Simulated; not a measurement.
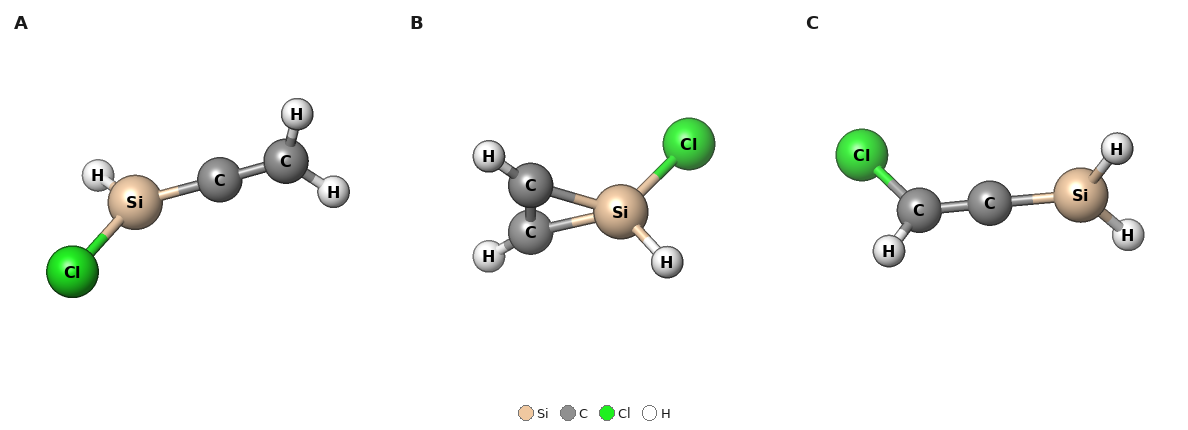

3 stationary structures of one formula. Geometries: PBE0-D4/def2-TZVP. Electronic energies: PBE0-D4/def2-TZVP, without zero-point energy. No frequency run is at hand to confirm each as a minimum. Each is one conformer, not always the lowest.

> Rank them by energy, lowest first.

B is lowest (Cs); A lies 85.8 kJ/mol above it (Cs), C lies 214.2 kJ/mol above it (Cs).

Run times: 3 timed runs behind this (inputs of 7 atoms) took 18 to 24 s of wall time each, on 2 threads of AMD EPYC 7B13. The hosts were shared, and the program was a development build.
